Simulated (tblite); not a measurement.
# C₇H₁₄SSi: geometry relaxation

C₇H₁₄SSi, computed with GFN2-xTB geometry optimisation, gas phase (tblite 0.8.0).

It belongs to a series of runs on one base structure; here: constitutional isomer.

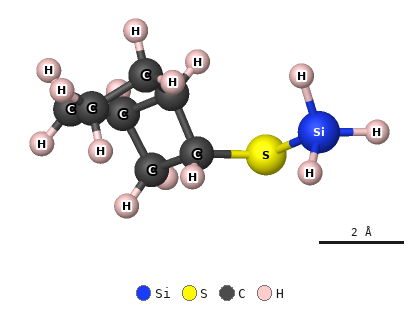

**Figure 1.** The starting structure (ball-and-stick view, seen at a tilt).

### Input file
```
{"job": {"kind": "relax", "xc": "GFN2-xTB", "basis": "xTB"}, "charge": 0, "multiplicity": 1}
Si     3.553900     0.764200    -0.529600
S      2.493900    -1.027700    -0.017100
C      0.839200    -0.429900     0.444200
C     -0.093500    -1.569600     0.877100
C     -1.081200    -1.233900    -0.240900
C     -2.358100    -0.457000     0.083300
C     -1.908000     0.997200     0.204800
C     -0.826000     1.129000    -0.856600
C     -0.067800    -0.204000    -0.799900
H      4.932600     0.432500    -0.915100
H      2.827100     1.414900    -1.656700
H      3.533800     1.669100     0.648800
H      0.837200     0.403200     1.169100
H     -0.492700    -1.466000     1.895100
H      0.314000    -2.581700     0.803300
H     -1.278000    -2.081500    -0.899700
H     -2.836000    -0.816700     1.000400
H     -3.071500    -0.556800    -0.738200
H     -1.483700     1.178300     1.208300
H     -2.727400     1.699700     0.067200
H     -1.302000     1.248700    -1.841800
H     -0.181600     1.988600    -0.687000
H      0.371000    -0.473400    -1.753600
```

The first line tells a small driver script what to run in tblite; the rest is the geometry in Å.

Run on 1 CPU thread, shared host.

Run as:
```bash
OMP_NUM_THREADS=1 python <driver script> task.json out
```

### Output
```
step      E/eV     max force
  0    -738.39867    0.949
  1    -738.44998    0.598
  2    -738.48201    0.431
  3    -738.49937    0.277
  4    -738.50824    0.216
  5    -738.51505    0.164
  6    -738.52025    0.198
  7    -738.52536    0.192
  8    -738.52944    0.140
  9    -738.53249    0.136
 10    -738.53480    0.116
 11    -738.53675    0.133
 12    -738.53841    0.102
 13    -738.53986    0.080
 14    -738.54121    0.097
 15    -738.54261    0.121
 16    -738.54388    0.099
 17    -738.54471    0.053
 18    -738.54516    0.041
 19    -738.54542    0.035
 20    -738.54567    0.035
 21    -738.54595    0.040
 22    -738.54627    0.046
 23    -738.54660    0.043
 24    -738.54692    0.049
 25    -738.54723    0.043
 26    -738.54756    0.045
 27    -738.54787    0.043
 28    -738.54813    0.034
 29    -738.54835    0.038
 30    -738.54859    0.038
 31    -738.54887    0.041
 32    -738.54913    0.034
 33    -738.54931    0.034
 34    -738.54945    0.033
 35    -738.54959    0.029
 36    -738.54978    0.032
 37    -738.54998    0.029
 38    -738.55016    0.025
 39    -738.55031    0.025
 40    -738.55044    0.026
 41    -738.55056    0.024
 42    -738.55065    0.018
 43    -738.55072    0.016
 44    -738.55077    0.014
 45    -738.55083    0.020
 46    -738.55088    0.023
 47    -738.55092    0.019
 48    -738.55094    0.012
 49    -738.55097    0.011
 50    -738.55099    0.010
```

### Trajectory as extended XYZ (Å, eV, eV/Å), 10 of the 51 frames kept, from step=0 to step=50
```
23
Properties=species:S:1:pos:R:3:forces:R:3 step=0 energy=-738.39867
Si    3.5539    0.7642   -0.5296   -0.1100   0.5950  -0.1170
S     2.4939   -1.0277   -0.0171    0.3770   0.0960   0.2330
C     0.8392   -0.4299    0.4442   -0.5680  -0.0760  -0.4930
C    -0.0935   -1.5696    0.8771   -0.3860  -0.1690   0.8500
C    -1.0812   -1.2339   -0.2409    0.1340  -0.1220  -0.5840
C    -2.3581   -0.4570    0.0833    0.0440  -0.1740   0.3500
C    -1.9080    0.9972    0.2048    0.0760   0.0360   0.5260
C    -0.8260    1.1290   -0.8566    0.1310   0.0040  -0.2860
C    -0.0678   -0.2040   -0.7999   -0.5820   0.4770   0.3350
H     4.9326    0.4325   -0.9151   -0.4040  -0.1010   0.1300
H     2.8271    1.4149   -1.6567    0.2390  -0.2230   0.3840
H     3.5338    1.6691    0.6488   -0.0280  -0.2970  -0.3330
H     0.8372    0.4032    1.1691    0.3940  -0.2980  -0.4650
H    -0.4927   -1.4660    1.8951    0.0730   0.0590  -0.1660
H     0.3140   -2.5817    0.8033    0.1470   0.2810  -0.1300
H    -1.2780   -2.0815   -0.8997   -0.0900   0.0110   0.0460
H    -2.8360   -0.8167    1.0004    0.0450   0.0230  -0.1380
H    -3.0715   -0.5568   -0.7382    0.0770  -0.0310   0.0440
H    -1.4837    1.1783    1.2083   -0.1180  -0.0870  -0.3420
H    -2.7274    1.6997    0.0672   -0.0170   0.0200  -0.0580
H    -1.3020    1.2487   -1.8418    0.1920  -0.0900   0.1950
H    -0.1816    1.9886   -0.6870    0.1030   0.0470   0.0100
H     0.3710   -0.4734   -1.7536    0.2720   0.0200   0.0090
23
Properties=species:S:1:pos:R:3:forces:R:3 step=6 energy=-738.52025
Si    3.5367    0.7906   -0.5289   -0.0960   0.0970   0.0080
S     2.5176   -1.0052    0.0179    0.0140  -0.1960   0.0250
C     0.8162   -0.4495    0.4122   -0.0110   0.0690   0.0080
C    -0.1194   -1.5679    0.8888    0.0550  -0.0080   0.0840
C    -1.0913   -1.2437   -0.2582    0.0890   0.0030  -0.0700
C    -2.3542   -0.4633    0.0952   -0.0140  -0.0180   0.0260
C    -1.9074    0.9962    0.2156    0.0310  -0.0040   0.0780
C    -0.8241    1.1377   -0.8522    0.0650  -0.0820  -0.0580
C    -0.0905   -0.1994   -0.8037    0.0290   0.0340   0.0110
H     4.8851    0.4072   -0.8990   -0.0260  -0.1210   0.0190
H     2.8315    1.4100   -1.6444   -0.0420   0.0240  -0.0090
H     3.5272    1.6616    0.6381   -0.0320   0.0780   0.0390
H     0.8954    0.3818    1.1074    0.0450   0.1320   0.0010
H    -0.5040   -1.4515    1.9048    0.0080   0.0270  -0.1460
H     0.3352   -2.5515    0.7946   -0.0130  -0.0130   0.0260
H    -1.2954   -2.0936   -0.9090   -0.0540   0.0190   0.0330
H    -2.8330   -0.8278    1.0036    0.0280  -0.0080   0.0030
H    -3.0626   -0.5592   -0.7267   -0.0870   0.0060  -0.0230
H    -1.4813    1.1755    1.2045   -0.0150   0.0000  -0.0170
H    -2.7290    1.6954    0.0652   -0.0040  -0.0150   0.0180
H    -1.2877    1.2459   -1.8362    0.0240   0.0380   0.0380
H    -0.1670    1.9930   -0.6845   -0.0100  -0.0680   0.0290
H     0.3973   -0.4554   -1.7397    0.0170   0.0060  -0.1230
23
Properties=species:S:1:pos:R:3:forces:R:3 step=11 energy=-738.53675
Si    3.5116    0.7992   -0.5198   -0.0160  -0.1010   0.0330
S     2.5253   -1.0250    0.0323   -0.0490   0.1150  -0.0460
C     0.8240   -0.4435    0.4059    0.0600  -0.0200  -0.0300
C    -0.1140   -1.5600    0.8843    0.0040   0.0320  -0.0220
C    -1.0835   -1.2444   -0.2688   -0.0220  -0.0050   0.0170
C    -2.3508   -0.4684    0.0951    0.0180   0.0180  -0.0050
C    -1.9021    0.9897    0.2200    0.0150   0.0020  -0.0160
C    -0.8176    1.1299   -0.8504    0.0070   0.0310   0.0070
C    -0.0806   -0.2022   -0.8156    0.0020  -0.0240  -0.0060
H     4.8493    0.3675   -0.8844   -0.0310  -0.0210   0.0180
H     2.8155    1.4169   -1.6445   -0.0400  -0.0110   0.0400
H     3.5124    1.6817    0.6440   -0.0480   0.0060  -0.0280
H     0.9243    0.4065    1.0820   -0.0620  -0.0320  -0.0250
H    -0.5137   -1.4359    1.8881   -0.0080   0.0310   0.0170
H     0.3411   -2.5455    0.8015   -0.0100   0.0300   0.0250
H    -1.3118   -2.0961   -0.9069    0.0590  -0.0210  -0.0220
H    -2.8222   -0.8366    1.0065    0.0510  -0.0170  -0.0080
H    -3.0749   -0.5575   -0.7186    0.0350  -0.0080   0.0290
H    -1.4795    1.1745    1.2081    0.0160  -0.0310   0.0100
H    -2.7256    1.6876    0.0700    0.0200  -0.0070  -0.0050
H    -1.2798    1.2552   -1.8306   -0.0170   0.0150  -0.0210
H    -0.1590    1.9789   -0.6735    0.0420   0.0270   0.0370
H     0.4067   -0.4455   -1.7594   -0.0270  -0.0070   0.0000
23
Properties=species:S:1:pos:R:3:forces:R:3 step=17 energy=-738.54471
Si    3.4951    0.7921   -0.5110    0.0200   0.0160  -0.0190
S     2.5139   -1.0264    0.0241    0.0310  -0.0370   0.0050
C     0.8255   -0.4405    0.3926   -0.0220   0.0020   0.0090
C    -0.1124   -1.5487    0.8823   -0.0320  -0.0150  -0.0130
C    -1.0776   -1.2460   -0.2760    0.0000   0.0060  -0.0200
C    -2.3406   -0.4706    0.0945    0.0040  -0.0300  -0.0160
C    -1.8908    0.9873    0.2213   -0.0160  -0.0340  -0.0010
C    -0.8075    1.1340   -0.8502   -0.0340   0.0070   0.0280
C    -0.0787   -0.2034   -0.8276   -0.0060   0.0140  -0.0220
H     4.8243    0.3346   -0.8698    0.0010   0.0280   0.0060
H     2.7889    1.4139   -1.6260   -0.0190  -0.0100  -0.0100
H     3.4819    1.6947    0.6370   -0.0170  -0.0240   0.0040
H     0.9136    0.4135    1.0627    0.0090   0.0200   0.0090
H    -0.5176   -1.4097    1.8816   -0.0060   0.0310   0.0320
H     0.3414   -2.5343    0.8170    0.0110  -0.0210   0.0180
H    -1.2940   -2.1029   -0.9119    0.0060   0.0030  -0.0040
H    -2.7953   -0.8476    1.0101   -0.0030   0.0140   0.0030
H    -3.0721   -0.5607   -0.7103    0.0010  -0.0030  -0.0030
H    -1.4700    1.1620    1.2123    0.0160   0.0120  -0.0130
H    -2.7159    1.6833    0.0718    0.0270   0.0050   0.0220
H    -1.2751    1.2712   -1.8275    0.0330   0.0390   0.0140
H    -0.1422    1.9766   -0.6564   -0.0070  -0.0200  -0.0270
H     0.4004   -0.4455   -1.7752    0.0030  -0.0050  -0.0010
23
Properties=species:S:1:pos:R:3:forces:R:3 step=22 energy=-738.54627
Si    3.4922    0.7906   -0.5132   -0.0130   0.0130  -0.0070
S     2.5150   -1.0299    0.0241   -0.0130  -0.0170   0.0080
C     0.8248   -0.4407    0.3911   -0.0040   0.0050  -0.0090
C    -0.1154   -1.5474    0.8829    0.0210   0.0130   0.0150
C    -1.0767   -1.2476   -0.2799    0.0090  -0.0060   0.0120
C    -2.3398   -0.4748    0.0922    0.0000   0.0170   0.0070
C    -1.8898    0.9825    0.2224    0.0230   0.0290  -0.0050
C    -0.8082    1.1345   -0.8484    0.0340  -0.0040  -0.0300
C    -0.0791   -0.2033   -0.8308    0.0010  -0.0060   0.0070
H     4.8237    0.3379   -0.8665    0.0090   0.0290  -0.0050
H     2.7778    1.4095   -1.6256    0.0000  -0.0150  -0.0060
H     3.4703    1.6898    0.6373   -0.0100  -0.0150   0.0030
H     0.9136    0.4161    1.0591    0.0130  -0.0120  -0.0070
H    -0.5196   -1.3973    1.8830   -0.0050   0.0000  -0.0310
H     0.3408   -2.5337    0.8264   -0.0180   0.0110   0.0180
H    -1.2883   -2.1051   -0.9165   -0.0040   0.0040   0.0040
H    -2.7913   -0.8481    1.0108   -0.0150  -0.0140  -0.0080
H    -3.0725   -0.5635   -0.7110   -0.0090  -0.0030  -0.0040
H    -1.4636    1.1599    1.2105    0.0060  -0.0270   0.0080
H    -2.7101    1.6838    0.0786   -0.0230  -0.0010   0.0060
H    -1.2689    1.2855   -1.8261   -0.0160  -0.0120  -0.0080
H    -0.1394    1.9737   -0.6564    0.0110   0.0060   0.0340
H     0.3997   -0.4454   -1.7785    0.0030   0.0050   0.0010
23
Properties=species:S:1:pos:R:3:forces:R:3 step=28 energy=-738.54813
Si    3.4824    0.7873   -0.5176   -0.0140  -0.0220   0.0140
S     2.5156   -1.0400    0.0248    0.0000   0.0170  -0.0270
C     0.8271   -0.4410    0.3861    0.0230  -0.0130   0.0070
C    -0.1166   -1.5408    0.8847   -0.0060   0.0080   0.0080
C    -1.0742   -1.2475   -0.2824   -0.0020   0.0000  -0.0030
C    -2.3381   -0.4753    0.0886   -0.0080  -0.0040  -0.0090
C    -1.8838    0.9811    0.2219   -0.0100  -0.0170   0.0160
C    -0.8025    1.1371   -0.8500   -0.0050  -0.0120   0.0260
C    -0.0772   -0.2034   -0.8356    0.0140  -0.0050   0.0140
H     4.8247    0.3620   -0.8649   -0.0030   0.0100  -0.0100
H     2.7613    1.3951   -1.6314    0.0030  -0.0080  -0.0020
H     3.4475    1.6754    0.6405   -0.0150   0.0110  -0.0010
H     0.9224    0.4171    1.0516    0.0050  -0.0040  -0.0070
H    -0.5283   -1.3765    1.8785   -0.0060   0.0110   0.0100
H     0.3337   -2.5305    0.8485   -0.0060   0.0130  -0.0140
H    -1.2836   -2.1061   -0.9177   -0.0050  -0.0090   0.0020
H    -2.7925   -0.8521    1.0049    0.0100   0.0080  -0.0020
H    -3.0732   -0.5656   -0.7125    0.0100   0.0200  -0.0260
H    -1.4509    1.1448    1.2096   -0.0060   0.0030   0.0060
H    -2.7067    1.6828    0.0911    0.0170   0.0020  -0.0080
H    -1.2635    1.2978   -1.8267    0.0170  -0.0120   0.0170
H    -0.1298    1.9705   -0.6431   -0.0110   0.0010  -0.0140
H     0.4015   -0.4451   -1.7835   -0.0040   0.0010  -0.0010
23
Properties=species:S:1:pos:R:3:forces:R:3 step=33 energy=-738.54931
Si    3.4735    0.7835   -0.5173    0.0090   0.0160  -0.0090
S     2.5159   -1.0491    0.0158    0.0050  -0.0170  -0.0020
C     0.8320   -0.4443    0.3843   -0.0100   0.0030  -0.0010
C    -0.1197   -1.5342    0.8885    0.0020  -0.0110  -0.0010
C    -1.0728   -1.2473   -0.2839   -0.0020  -0.0060   0.0070
C    -2.3380   -0.4758    0.0829    0.0080   0.0060  -0.0010
C    -1.8802    0.9773    0.2259    0.0130   0.0100  -0.0040
C    -0.7974    1.1354   -0.8434    0.0040   0.0060  -0.0100
C    -0.0729   -0.2051   -0.8355   -0.0120  -0.0030  -0.0050
H     4.8226    0.3830   -0.8677   -0.0060  -0.0080   0.0040
H     2.7521    1.3818   -1.6359   -0.0040   0.0060   0.0000
H     3.4251    1.6702    0.6419   -0.0160   0.0040  -0.0080
H     0.9321    0.4165    1.0449    0.0150   0.0030   0.0080
H    -0.5359   -1.3582    1.8786    0.0120  -0.0020   0.0060
H     0.3264   -2.5250    0.8591   -0.0010  -0.0200   0.0110
H    -1.2815   -2.1090   -0.9153    0.0110  -0.0030   0.0000
H    -2.7920   -0.8539    0.9986   -0.0250  -0.0090  -0.0210
H    -3.0689   -0.5586   -0.7232    0.0100   0.0030   0.0020
H    -1.4458    1.1338    1.2139   -0.0180   0.0090   0.0150
H    -2.6995    1.6830    0.0960    0.0100   0.0080   0.0060
H    -1.2551    1.2975   -1.8205   -0.0130   0.0010  -0.0060
H    -0.1265    1.9696   -0.6360    0.0060   0.0030   0.0000
H     0.4018   -0.4442   -1.7862    0.0020   0.0030   0.0070
23
Properties=species:S:1:pos:R:3:forces:R:3 step=39 energy=-738.55031
Si    3.4666    0.7827   -0.5202   -0.0060   0.0110  -0.0130
S     2.5173   -1.0574    0.0056    0.0000  -0.0030   0.0050
C     0.8360   -0.4486    0.3836    0.0050  -0.0030  -0.0040
C    -0.1200   -1.5335    0.8928    0.0140   0.0090   0.0050
C    -1.0710   -1.2483   -0.2824    0.0080   0.0040   0.0100
C    -2.3364   -0.4742    0.0780   -0.0070  -0.0010  -0.0020
C    -1.8755    0.9772    0.2307   -0.0050   0.0070  -0.0010
C    -0.7934    1.1357   -0.8394    0.0090  -0.0100   0.0040
C    -0.0710   -0.2062   -0.8342    0.0070  -0.0030   0.0060
H     4.8200    0.3950   -0.8686   -0.0090  -0.0070   0.0120
H     2.7433    1.3759   -1.6408    0.0000   0.0070  -0.0010
H     3.3989    1.6692    0.6389   -0.0040  -0.0070  -0.0130
H     0.9464    0.4132    1.0422   -0.0090  -0.0170   0.0040
H    -0.5347   -1.3466    1.8820    0.0060  -0.0090  -0.0080
H     0.3193   -2.5285    0.8724    0.0000   0.0130   0.0030
H    -1.2753   -2.1127   -0.9123   -0.0020   0.0140   0.0050
H    -2.8047   -0.8581    0.9837   -0.0050   0.0020   0.0070
H    -3.0592   -0.5495   -0.7355    0.0010   0.0020  -0.0250
H    -1.4493    1.1305    1.2231    0.0220  -0.0050  -0.0100
H    -2.6898    1.6880    0.1008   -0.0240   0.0000  -0.0030
H    -1.2544    1.2971   -1.8160    0.0010   0.0060   0.0200
H    -0.1209    1.9694   -0.6333    0.0000  -0.0060  -0.0030
H     0.4030   -0.4431   -1.7857   -0.0020  -0.0020   0.0020
23
Properties=species:S:1:pos:R:3:forces:R:3 step=44 energy=-738.55077
Si    3.4608    0.7830   -0.5248   -0.0090  -0.0110  -0.0010
S     2.5193   -1.0616    0.0016   -0.0030   0.0100  -0.0010
C     0.8397   -0.4515    0.3829    0.0000  -0.0010   0.0100
C    -0.1183   -1.5322    0.8953   -0.0070  -0.0040   0.0030
C    -1.0695   -1.2474   -0.2797   -0.0020  -0.0010  -0.0040
C    -2.3368   -0.4731    0.0748    0.0040   0.0000  -0.0020
C    -1.8745    0.9778    0.2326    0.0010  -0.0080   0.0010
C    -0.7907    1.1353   -0.8360   -0.0050   0.0070  -0.0010
C    -0.0691   -0.2070   -0.8328    0.0010   0.0050   0.0050
H     4.8163    0.3978   -0.8652    0.0020  -0.0040   0.0020
H     2.7378    1.3759   -1.6450   -0.0010   0.0040  -0.0130
H     3.3842    1.6676    0.6343   -0.0010   0.0040   0.0000
H     0.9516    0.4086    1.0428    0.0010   0.0050   0.0050
H    -0.5326   -1.3421    1.8835    0.0000   0.0050   0.0100
H     0.3172   -2.5285    0.8800    0.0060  -0.0020  -0.0100
H    -1.2723   -2.1115   -0.9096   -0.0060  -0.0070  -0.0010
H    -2.8123   -0.8590    0.9764    0.0000   0.0100  -0.0070
H    -3.0525   -0.5452   -0.7462    0.0090   0.0000   0.0020
H    -1.4458    1.1275    1.2243   -0.0010  -0.0030  -0.0020
H    -2.6896    1.6890    0.1032    0.0080  -0.0100   0.0050
H    -1.2538    1.2991   -1.8105    0.0060   0.0010  -0.0130
H    -0.1169    1.9679   -0.6315    0.0010   0.0030   0.0110
H     0.4032   -0.4435   -1.7852   -0.0050  -0.0020   0.0010
23
Properties=species:S:1:pos:R:3:forces:R:3 step=50 energy=-738.55099
Si    3.4565    0.7829   -0.5285    0.0030   0.0030  -0.0010
S     2.5179   -1.0619    0.0002    0.0070  -0.0020   0.0000
C     0.8400   -0.4520    0.3851   -0.0020   0.0050  -0.0020
C    -0.1184   -1.5323    0.8974   -0.0020   0.0000  -0.0040
C    -1.0687   -1.2478   -0.2786   -0.0080   0.0000   0.0040
C    -2.3360   -0.4729    0.0726   -0.0040   0.0040   0.0010
C    -1.8732    0.9769    0.2331    0.0000   0.0020  -0.0020
C    -0.7893    1.1361   -0.8349    0.0020  -0.0010   0.0030
C    -0.0683   -0.2067   -0.8308   -0.0070  -0.0060  -0.0040
H     4.8139    0.3976   -0.8626   -0.0050   0.0000  -0.0010
H     2.7364    1.3767   -1.6508    0.0050  -0.0050  -0.0030
H     3.3771    1.6678    0.6306   -0.0030   0.0030  -0.0050
H     0.9537    0.4075    1.0454   -0.0040   0.0070   0.0040
H    -0.5313   -1.3406    1.8861   -0.0040  -0.0080  -0.0010
H     0.3177   -2.5283    0.8803    0.0010  -0.0010   0.0020
H    -1.2726   -2.1123   -0.9082    0.0070   0.0010   0.0020
H    -2.8166   -0.8569    0.9719    0.0000  -0.0050  -0.0010
H    -3.0473   -0.5432   -0.7521   -0.0010  -0.0010   0.0010
H    -1.4440    1.1247    1.2250   -0.0020  -0.0030  -0.0010
H    -2.6887    1.6875    0.1059    0.0020   0.0040   0.0020
H    -1.2503    1.3005   -1.8107    0.0070   0.0030   0.0040
H    -0.1156    1.9680   -0.6273    0.0000   0.0010   0.0020
H     0.4024   -0.4442   -1.7837    0.0080   0.0010   0.0020
```

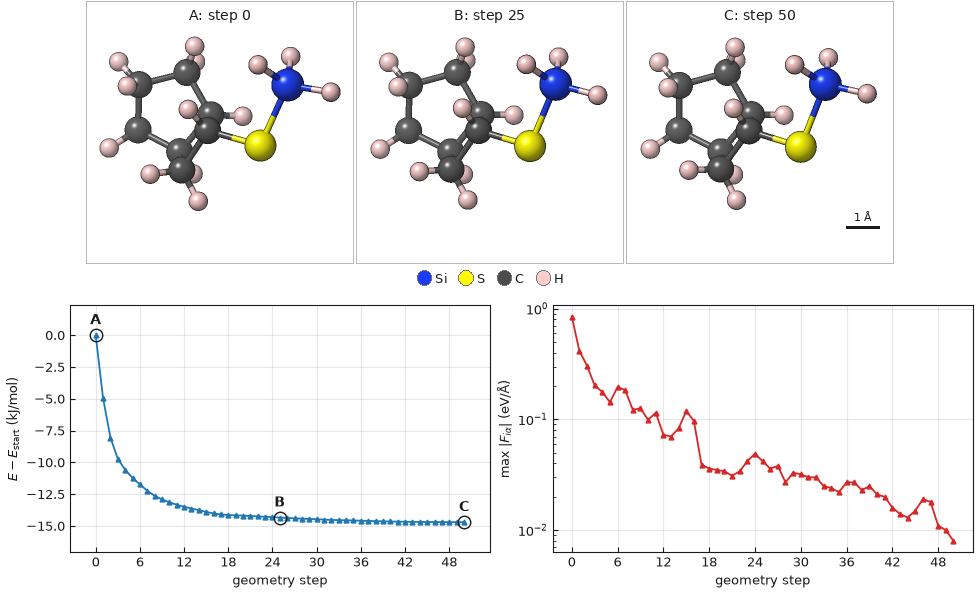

**Figure 2.** Frames of the relaxation (ball-and-stick view, seen at a tilt) above the curves, on which the letters mark them (steps are counted from 0).

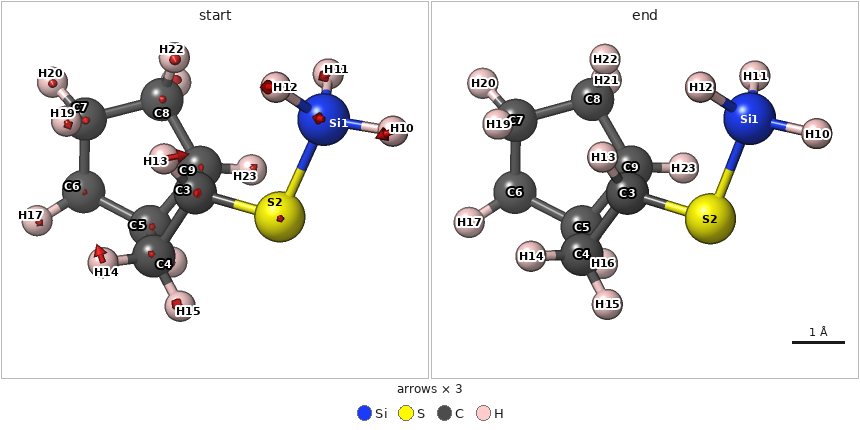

**Figure 3.** Before (left) and after (right) the relaxation, at one scale (ball-and-stick view, seen at a tilt). The red arrows give the displacements, magnified 3 times. Over 50 geometry steps the energy falls by 14.7 kJ/mol. Largest force component: 0.85 eV/Å at the start, 0.008 eV/Å at the end. The atom that moves furthest after the best rigid fit is H13 (0.17 Å). Largest moves by element: H 0.17 Å, Si 0.10 Å, C 0.06 Å, S 0.05 Å. Distances before and after: Si1–H11 1.491 → 1.460 Å, Si1–H10 1.470 → 1.450 Å, C3–C9 1.556 → 1.537 Å, C3–H13 1.104 → 1.090 Å. Among the angles that change: S2–C3–H13 114.6° → 107.2°, S2–Si1–H10 109.7° → 103.8°, C4–C5–C6 119.7° → 115.5°. (Atoms are counted from 1 in the order of the input.)

### Results in brief

- outcome: converged
- total energy: −738.5510 eV
- peak memory: 0.18 GiB

Run time: the GFN2-xTB geometry optimisation behind this (23 atoms in its input) took 0.41 s on one thread of Arm Neoverse V2. The machine was shared, so the time is rough.
